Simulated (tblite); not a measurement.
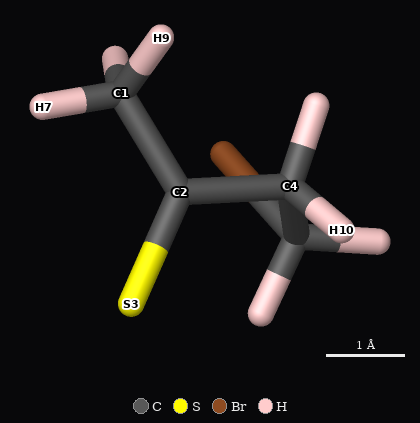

The starting structure (stick view, seen at a tilt; atoms are numbered from 1 in the order of the input).

**Run report: C4H7BrS, molecular dynamics**

System: C4H7BrS.
Method: GFN2-xTB Langevin dynamics, gas phase (tblite 0.8.0).

It belongs to a series of runs on one base structure; here: H on C replaced by C(S)CH3.

What the program printed
```
t/fs     T/K      E/eV
    0.0   166.7   -529.03907
   25.0   121.8   -528.90465
   50.0   138.2   -528.81010
   75.0   151.9   -528.75720
  100.0   157.7   -528.71875
  125.0   162.1   -528.72195
  150.0   152.9   -528.75815
  175.0   146.9   -528.78097
  200.0   141.7   -528.72795
  225.0   172.7   -528.81757
  250.0   172.5   -528.80803
  275.0   183.2   -528.79943
  300.0   173.1   -528.70892
  325.0   183.2   -528.77503
  350.0   214.3   -528.77902
  375.0   200.0   -528.78116
  400.0   229.4   -528.79607
  425.0   177.7   -528.75718
  450.0   149.5   -528.75056
  475.0   204.1   -528.85545
  500.0   135.9   -528.76186
  525.0   142.0   -528.78916
  550.0   114.9   -528.76038
  575.0   120.2   -528.80525
  600.0    89.4   -528.84752
  625.0   141.1   -528.93608
  650.0   114.4   -528.87217
  675.0   147.3   -528.82386
  700.0   152.0   -528.79542
  725.0   193.3   -528.82362
  750.0   143.3   -528.81524
  775.0   175.5   -528.76893
  800.0   242.5   -528.85744
  825.0   181.0   -528.78959
  850.0   168.4   -528.72980
  875.0   168.5   -528.79244
  900.0   199.7   -528.79249
  925.0   240.3   -528.73390
  950.0   186.4   -528.61298
  975.0   282.9   -528.82782
 1000.0   154.1   -528.65886
```

Trajectory as extended XYZ (Å, eV, eV/Å), 16 of the 41 frames kept, from step=0 to step=40
```
13
Properties=species:S:1:pos:R:3:forces:R:3 step=0 time_fs=0.0 energy=-529.03907 temperature=166.7
C     1.7766    0.3000   -0.3108   -0.0023   0.0024  -0.0029
C     0.6629   -0.6440   -0.0507   -0.0001  -0.0043  -0.0005
S     0.8615   -2.0219    0.7868    0.0015   0.0020  -0.0004
C    -0.6982   -0.2605   -0.5621   -0.0020   0.0010   0.0019
C    -1.6313    0.1133    0.5844   -0.0030  -0.0048  -0.0011
Br   -1.0928    1.7932    1.4238   -0.0033  -0.0001  -0.0012
H     2.7073   -0.0673    0.1131   -0.0058  -0.0005   0.0040
H     1.5413    1.2739    0.1238    0.0065  -0.0037  -0.0015
H     1.9006    0.4468   -1.3848   -0.0010   0.0034  -0.0014
H    -1.1439   -1.1209   -1.0698   -0.0004  -0.0046   0.0046
H    -0.6267    0.5684   -1.2697    0.0016   0.0043   0.0026
H    -2.6505    0.2648    0.2320    0.0055   0.0042   0.0004
H    -1.6113   -0.6452    1.3665    0.0027   0.0009  -0.0045
13
Properties=species:S:1:pos:R:3:forces:R:3 step=3 time_fs=75.0 energy=-528.75720 temperature=151.9
C     1.6441    0.3304   -0.3205    0.4373  -0.4126   0.8433
C     0.5212   -0.6003   -0.0638   -0.3345  -0.5971   0.0990
S     0.7253   -1.9516    0.8724   -0.3339   0.9674  -0.7621
C    -0.8464   -0.2138   -0.6329    1.0837   0.6466   0.2606
C    -1.7681    0.1431    0.5408    1.0275  -0.5289  -0.7071
Br   -1.0726    1.7252    1.4140   -0.2315   0.0040   0.2542
H     2.5894   -0.2400   -0.3708   -0.3152   0.4781   0.5546
H     1.6334    1.1272    0.4643    0.3281  -0.7073  -0.4381
H     1.5412    0.8167   -1.2520   -0.2747   0.6202  -1.0330
H    -1.2741   -1.0205   -1.1738   -0.4088  -1.1343  -0.2383
H    -0.7796    0.5934   -1.3995    0.1838  -0.1142   0.8111
H    -2.7137    0.3628    0.1083   -0.9863   0.2751   0.1716
H    -1.7731   -0.7284    1.2060   -0.1754   0.5029   0.1842
13
Properties=species:S:1:pos:R:3:forces:R:3 step=5 time_fs=125.0 energy=-528.72195 temperature=162.1
C     1.6948    0.2409   -0.2344    0.4390  -1.6962  -1.1837
C     0.5124   -0.6374   -0.0576   -0.4138  -0.5301  -0.4561
S     0.5935   -2.0130    0.8064    0.0959  -0.0440   0.0823
C    -0.8267   -0.2673   -0.6783   -0.1447  -1.6793   0.2618
C    -1.7617    0.0979    0.4811   -0.1562   0.9248  -1.3098
Br   -1.1028    1.7875    1.3665   -0.5640  -0.6352  -0.3721
H     2.5997   -0.3537    0.0377   -0.5759   0.7376  -0.0633
H     1.5573    1.0794    0.3846    0.1529   1.1307   0.6831
H     1.7757    0.5497   -1.2933   -0.0021   0.0321   0.5125
H    -1.3102   -1.2048   -1.1692    0.8461   1.3212   0.6755
H    -0.6945    0.4813   -1.4332   -0.1670   0.5575  -0.2419
H    -2.8003    0.2289    0.0715    0.8955   0.1387   0.8339
H    -1.6478   -0.6812    1.2046   -0.4057  -0.2579   0.5777
13
Properties=species:S:1:pos:R:3:forces:R:3 step=8 time_fs=200.0 energy=-528.72795 temperature=141.7
C     1.5887    0.1660   -0.2987    0.1551  -0.7497   0.7939
C     0.4483   -0.7403   -0.0649   -0.5892   0.2981   0.2291
S     0.5264   -2.1729    0.7086    0.0828   0.3213  -0.1147
C    -0.8710   -0.2674   -0.6212    0.7852   1.3976  -0.4406
C    -1.7788    0.2231    0.4774   -0.1431  -0.4791   0.9334
Br   -1.1314    1.7781    1.3823    0.7241   0.8937   0.3442
H     2.4294   -0.2832    0.2057    0.6843  -0.1074  -0.2941
H     1.4951    1.1505    0.1413   -0.4560   0.2665  -0.2044
H     1.6713    0.1964   -1.3698    0.5262   0.3722  -0.3939
H    -1.2645   -1.1102   -1.1147   -1.0541  -0.9811  -0.5473
H    -0.7505    0.5502   -1.3986    0.0859  -0.7025   0.8322
H    -2.7305    0.6012    0.1418   -0.5103  -0.5994  -0.3624
H    -1.8503   -0.5047    1.3149   -0.2910   0.0698  -0.7754
13
Properties=species:S:1:pos:R:3:forces:R:3 step=11 time_fs=275.0 energy=-528.79943 temperature=183.2
C     1.5714   -0.0960   -0.3955   -0.9636  -1.2823   0.9199
C     0.3075   -0.9188   -0.0867    0.6816   0.7050  -0.1266
S     0.3796   -2.2567    0.8235   -0.0458  -0.1013   0.0129
C    -1.0076   -0.3978   -0.5926   -0.6057  -0.8078   0.8822
C    -1.8994    0.1699    0.5431    0.0211  -0.5428   0.4145
Br   -1.1530    1.7352    1.4148    0.1837   0.2099  -0.0441
H     2.3770   -0.5287    0.2322   -0.3790   0.6358  -0.2843
H     1.3463    0.9565   -0.1655    0.4320  -0.4313  -0.3395
H     1.8381   -0.3050   -1.4282   -0.0544   0.4895  -0.1086
H    -1.6392   -1.2161   -0.9742    0.3632  -0.1215   0.0054
H    -0.8616    0.2800   -1.4090    0.0551   0.7425  -0.2014
H    -2.8433    0.4980    0.0971    0.0486  -0.1380   0.2468
H    -2.0768   -0.5561    1.4078    0.2631   0.6422  -1.3770
13
Properties=species:S:1:pos:R:3:forces:R:3 step=13 time_fs=325.0 energy=-528.77503 temperature=183.2
C     1.5350   -0.2610   -0.3682   -0.0070   0.0530  -0.0444
C     0.2290   -0.8913   -0.0143    0.1233   0.1729  -0.7328
S     0.1664   -2.1937    0.9499   -0.0236  -0.1499   0.0833
C    -1.0736   -0.3069   -0.5479    0.8732   0.2317  -0.7620
C    -1.8526    0.1714    0.6380   -0.8118   0.0908  -0.6483
Br   -1.1782    1.7178    1.4603    0.4964   1.1694   0.3253
H     2.2613   -0.4936    0.4283   -0.2204   0.2169  -0.4062
H     1.3768    0.8280   -0.4581    0.3466  -0.4549  -0.0815
H     1.9465   -0.6753   -1.3227   -0.4557   0.4062   0.6555
H    -1.6432   -1.1140   -0.9996   -0.1104  -0.2164  -0.1273
H    -0.9659    0.4924   -1.3228    0.2898  -0.5077   0.6143
H    -2.8952    0.3287    0.3996   -0.3456   0.2415  -0.1447
H    -1.7803   -0.5799    1.3627   -0.1547  -1.2535   1.2689
13
Properties=species:S:1:pos:R:3:forces:R:3 step=16 time_fs=400.0 energy=-528.79607 temperature=229.4
C     1.4307   -0.3983   -0.3502    0.2011   1.2362  -0.4209
C     0.1495   -0.9309    0.1287   -0.3468  -0.0494   0.4290
S     0.1488   -2.2081    1.1361   -0.3106   0.0167   0.0820
C    -1.1285   -0.3223   -0.3916   -0.3908   0.0555  -0.6298
C    -2.0422    0.3427    0.6548   -0.4175  -1.9521   0.4506
Br   -1.1681    1.7491    1.6369    0.0150   0.0130   0.0641
H     2.2728   -0.8978    0.1483   -0.2865   0.1163  -0.5849
H     1.5207    0.7051   -0.1759   -0.1527  -0.7236   0.1217
H     1.3994   -0.4676   -1.4555    0.5181  -0.2764   0.4458
H    -1.7307   -1.1501   -0.8185    0.1858   0.2867   0.1110
H    -0.9212    0.3827   -1.2225    0.0496  -0.1893   0.4698
H    -2.9614    0.7303    0.2160    0.2368   0.2472  -0.1957
H    -2.3962   -0.5000    1.3465    0.6983   1.2193  -0.3427
13
Properties=species:S:1:pos:R:3:forces:R:3 step=19 time_fs=475.0 energy=-528.85545 temperature=204.1
C     1.4614   -0.3244   -0.0575    0.5316  -0.3224  -0.8144
C     0.2277   -1.0510    0.2839   -0.9697   0.3432  -0.0514
S     0.2315   -2.3196    1.2886   -0.1260  -0.1600   0.0346
C    -1.0901   -0.4740   -0.2840    0.4446  -0.3361   1.5585
C    -1.9866    0.1996    0.8112    0.0248   0.2141  -0.5711
Br   -1.1054    1.7857    1.6487   -0.1924  -0.4971  -0.3240
H     2.3482   -0.7773    0.3527    0.1591  -0.3253   0.5136
H     1.3981    0.6792    0.3076   -0.0954   0.7288   0.1193
H     1.6711   -0.2965   -1.1379   -0.4819   0.1467   0.1171
H    -1.6801   -1.3146   -0.6615    0.0559   0.2151  -0.1797
H    -0.7976    0.2322   -1.0515   -0.3907   0.1474  -0.1779
H    -2.9114    0.5982    0.3347    0.6375  -0.2319   0.2924
H    -2.2753   -0.4481    1.6562    0.4026   0.0774  -0.5171
13
Properties=species:S:1:pos:R:3:forces:R:3 step=21 time_fs=525.0 energy=-528.78916 temperature=142.0
C     1.4985   -0.2703    0.0495    1.7145   0.6950   0.2876
C     0.2441   -0.9562    0.3783    0.0071   0.0007  -0.0565
S     0.2367   -2.3312    1.2325   -0.1370  -0.2204   0.2175
C    -1.0214   -0.3764   -0.1942    0.6022   0.0446   0.3202
C    -1.8993    0.1942    0.9002    0.6811  -0.3753   0.5490
Br   -1.0726    1.7910    1.5549    0.2270   0.7967   0.3721
H     2.3611   -0.5078    0.7122   -0.8124  -0.1034   0.0874
H     1.4602    0.8427    0.0326   -0.3359  -0.7630  -0.2380
H     1.8701   -0.6574   -0.9032   -0.3169   0.3028  -0.3117
H    -1.5621   -1.1835   -0.6894   -0.0382   0.2332  -0.2999
H    -0.7372    0.4847   -0.8168   -0.2999  -0.5807  -0.4541
H    -2.8304    0.4761    0.4853   -1.0985   0.2057  -0.1633
H    -1.9869   -0.4386    1.7868   -0.1931  -0.2360  -0.3103
13
Properties=species:S:1:pos:R:3:forces:R:3 step=24 time_fs=600.0 energy=-528.84752 temperature=89.4
C     1.4730   -0.2579   -0.0580    0.8827   0.4652   0.0024
C     0.2612   -1.0281    0.2594    0.0098  -0.2584  -0.0837
S     0.2285   -2.3603    1.1897    0.0954   0.0707   0.0013
C    -1.0178   -0.4875   -0.3134    0.0891   0.4052   0.0950
C    -1.8716    0.1644    0.7463   -0.3190   0.0747   1.4673
Br   -1.0799    1.8617    1.5367   -0.0475  -0.7106  -0.3228
H     2.3982   -0.6626    0.3951   -0.6432   0.1588   0.0222
H     1.2709    0.7635    0.3339    0.4201  -0.4091  -0.3541
H     1.6891   -0.1933   -1.1453   -0.4463   0.0617   0.5335
H    -1.5592   -1.3528   -0.6885   -0.3049   0.1391  -0.2877
H    -0.8125    0.2635   -1.0728    0.0228  -0.1911  -0.3823
H    -2.8535    0.5555    0.4395    0.3781  -0.5772  -0.1685
H    -1.9576   -0.5553    1.6025   -0.1371   0.7709  -0.5227
13
Properties=species:S:1:pos:R:3:forces:R:3 step=27 time_fs=675.0 energy=-528.82386 temperature=147.3
C     1.5074   -0.2330   -0.0321   -0.5959  -0.1042   0.4777
C     0.1971   -0.9398    0.2095    0.8070  -0.5457   0.0718
S     0.1051   -2.3040    1.1440    0.0898   0.9178  -0.6565
C    -1.0568   -0.3398   -0.3378   -0.2974  -0.0184   1.1016
C    -1.9326    0.2308    0.8227    0.9555  -0.2092  -1.0471
Br   -1.1507    1.8975    1.4476   -0.2607  -0.0230   0.0722
H     2.3787   -0.8983    0.0674   -0.4788   0.3272   0.1042
H     1.5091    0.5438    0.7547    0.3899  -0.2094  -0.2358
H     1.5328    0.2895   -0.9868   -0.0591  -0.1433  -0.0130
H    -1.6531   -1.1460   -0.7313   -0.2384  -0.4079  -0.4040
H    -0.9529    0.4379   -1.0930    0.3900  -0.0685   0.0345
H    -2.8793    0.3713    0.3489   -0.8187   0.6657   0.2041
H    -2.0167   -0.4522    1.6504    0.1169  -0.1811   0.2904
13
Properties=species:S:1:pos:R:3:forces:R:3 step=29 time_fs=725.0 energy=-528.82362 temperature=193.3
C     1.4357   -0.1298   -0.0758   -0.9908   0.3870  -0.8699
C     0.1852   -0.9010    0.2000   -0.0913   0.2773  -0.6736
S     0.2077   -2.2686    1.0453   -0.0155  -0.5824   0.4879
C    -1.1126   -0.4164   -0.3976   -0.5044   0.0103   0.4614
C    -1.9243    0.2790    0.7124    0.8273  -0.0545   0.0413
Br   -1.1355    2.0279    1.3853   -0.2834  -0.8932  -0.4332
H     2.2532   -0.8127   -0.0383    0.6935  -0.2795   0.0881
H     1.5994    0.6732    0.6506   -0.1494  -0.1088  -0.2209
H     1.3391    0.2896   -1.1070    0.3124  -0.0365   0.8310
H    -1.7783   -1.2435   -0.7666    0.7441   0.4374   0.4270
H    -0.9303    0.2476   -1.2250    0.0660   0.3716  -0.3337
H    -2.9158    0.5247    0.3716   -0.2627   0.0862   0.0838
H    -1.8990   -0.4132    1.5583   -0.3458   0.3851   0.1110
13
Properties=species:S:1:pos:R:3:forces:R:3 step=32 time_fs=800.0 energy=-528.85744 temperature=242.5
C     1.3404   -0.1006   -0.0869   -0.4786   0.5982  -0.3848
C     0.1474   -0.8572    0.2834   -0.4029  -0.9113  -0.6319
S     0.2971   -2.2555    1.1036   -0.3217   0.1062   0.1695
C    -1.1714   -0.4146   -0.3096    0.5707   0.3888  -0.0755
C    -1.9601    0.2809    0.7636   -0.3244   0.6482   0.5738
Br   -1.1616    2.0320    1.2312   -0.0374   0.0369  -0.1812
H     2.1735   -0.5022    0.4052    1.2516  -0.3935   0.7439
H     1.2171    0.9448    0.1557    0.0642   0.3875  -0.0069
H     1.5107   -0.1879   -1.1514   -0.0432   0.0987  -0.4035
H    -1.6918   -1.2680   -0.7438   -0.2065  -0.0332   0.2874
H    -1.0069    0.3222   -1.1086    0.1115  -0.2336  -0.0265
H    -2.9857    0.5175    0.5022   -0.1139  -0.0733  -0.2313
H    -1.9402   -0.2033    1.7262   -0.0695  -0.6197   0.1671
13
Properties=species:S:1:pos:R:3:forces:R:3 step=35 time_fs=875.0 energy=-528.79244 temperature=168.5
C     1.4404   -0.1528   -0.0428   -1.1244   0.1307   0.4655
C     0.1756   -0.9075    0.3100    0.5276  -0.1469  -0.5855
S     0.2766   -2.1409    1.3637   -0.1033  -0.0405   0.0710
C    -1.1873   -0.5154   -0.2572    1.3744   0.0255   0.2775
C    -1.9089    0.2388    0.8439   -0.8432   0.1592   0.3035
Br   -1.1879    1.9900    1.1414    0.2627   0.6589  -0.0289
H     2.2710   -0.6223    0.4519    0.3646  -0.3108  -0.1183
H     1.3318    0.8222    0.4186   -0.0270   0.4475   0.1145
H     1.6322    0.0488   -1.0914   -0.1926  -0.3662  -0.1220
H    -1.7474   -1.4021   -0.4644   -0.4007  -0.7516  -0.0034
H    -1.0099   -0.0350   -1.2235   -0.3559   0.6070   0.3260
H    -2.9935    0.4018    0.6845    0.5131  -0.2335  -0.2660
H    -1.7967   -0.2579    1.8212    0.0046  -0.1793  -0.4339
13
Properties=species:S:1:pos:R:3:forces:R:3 step=37 time_fs=925.0 energy=-528.73390 temperature=240.3
C     1.2524   -0.1847   -0.1844    0.9589   0.0292  -1.6949
C     0.1710   -0.9783    0.3639   -1.0579  -0.7302   0.4465
S     0.3582   -2.1803    1.4806   -0.1266   0.8390  -0.7233
C    -1.2201   -0.6605   -0.1886    0.0798  -0.8371  -0.0829
C    -1.9589    0.1634    0.8367   -1.0815   0.0800   0.6549
Br   -1.2671    1.9602    1.1772    0.2379   0.1536  -0.3963
H     2.2343   -0.6456   -0.0074   -0.3158   0.1044  -0.0489
H     1.3382    0.8593    0.0945   -0.3484   0.1186   0.5274
H     1.0407   -0.1211   -1.2887    0.5169  -0.1411   0.6855
H    -1.7670   -1.6219   -0.4315    0.3725   0.8359   0.7402
H    -1.2464   -0.1183   -1.1413    0.5332   0.0946   0.1527
H    -3.0042    0.3202    0.5179    0.3277  -0.0757   0.1851
H    -1.9369   -0.2322    1.8611   -0.0968  -0.4712  -0.4461
13
Properties=species:S:1:pos:R:3:forces:R:3 step=40 time_fs=1000.0 energy=-528.65886 temperature=154.1
C     1.2187   -0.2723   -0.2183    0.0987  -2.3671  -0.3165
C     0.0814   -1.0488    0.3969    1.3047   0.8373  -0.5146
S     0.4330   -2.1443    1.5164   -0.1019  -0.6572   0.6993
C    -1.2818   -0.8203   -0.1020   -0.0417   2.4500  -0.7609
C    -2.0557   -0.0099    0.9760    0.8821   0.0194  -0.5611
Br   -1.3607    1.8225    1.0739    0.1814  -0.1053   0.2600
H     2.1484   -0.5850    0.2464    0.0962   0.0043   0.1536
H     1.2178    0.7608   -0.2862   -0.6446   1.9457   0.3396
H     1.2556   -0.6123   -1.2541    0.0793  -0.1206  -0.2720
H    -1.8127   -1.7105   -0.2376   -0.7348  -1.4874  -0.1781
H    -1.2370   -0.2714   -1.1240   -0.2349  -0.5686   1.5992
H    -3.0563    0.1788    0.6752   -0.9830  -0.2735  -0.1747
H    -1.9992   -0.5069    1.9534    0.0986   0.3232  -0.2736
```

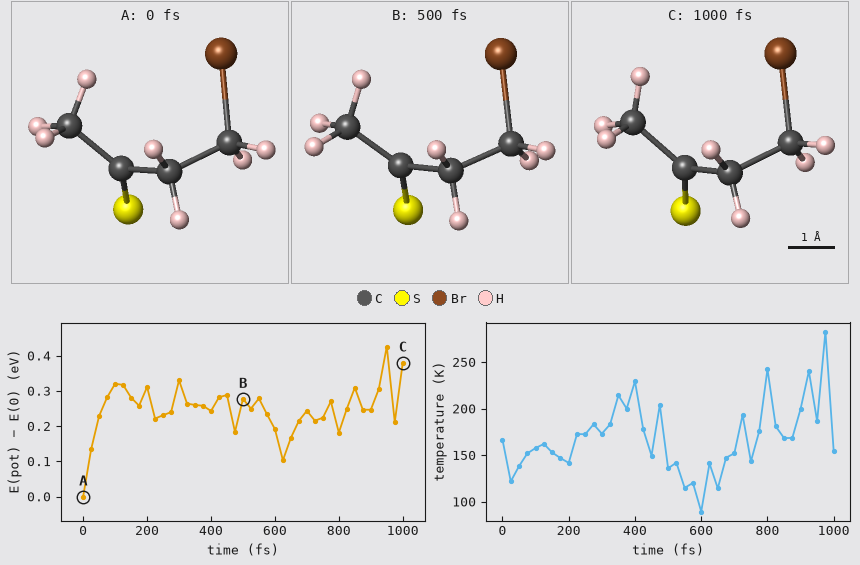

Frames of the molecular dynamics (ball-and-stick, seen at a tilt) above the curves, on which the letters mark them. The trajectory kept here has 41 frames over 1000 fs. The temperature starts at 167 K, ranges from 89 to 283 K and averages 166 K over the second half. The potential energy ends 0.380 eV above its first value. After an unweighted best fit of the last frame on the first, the root-mean-square displacement is 0.09 Å, and H8 has moved furthest (0.17 Å).

This output came from the following input.

Input
```
{"job": {"kind": "md", "xc": "GFN2-xTB", "basis": "xTB", "temperature": 200, "steps": 2000, "every": 50}, "charge": 0, "multiplicity": 1}
C      1.776646     0.299976    -0.310784
C      0.662948    -0.644047    -0.050729
S      0.861511    -2.021944     0.786793
C     -0.698162    -0.260525    -0.562104
C     -1.631276     0.113345     0.584383
Br    -1.092801     1.793156     1.423750
H      2.707318    -0.067325     0.113085
H      1.541258     1.273897     0.123754
H      1.900570     0.446750    -1.384799
H     -1.143883    -1.120860    -1.069843
H     -0.626714     0.568432    -1.269735
H     -2.650488     0.264780     0.232037
H     -1.611315    -0.645150     1.366462
```

The first line tells a small driver script what to run in tblite; the rest is the geometry in Å.

Launch command:
```bash
OMP_NUM_THREADS=1 python <driver script> task.json out
```

Key numbers

- outcome: finished
- mean temperature over the second half: 166 K
- trajectory: 41 frames kept, 1000 fs
- hardware: 1 CPU thread, shared host
- wall time: 30 s
- peak memory: 0.18 GiB

Hardware: one thread of Intel Xeon at 2.5 GHz. The machine was shared with other jobs.
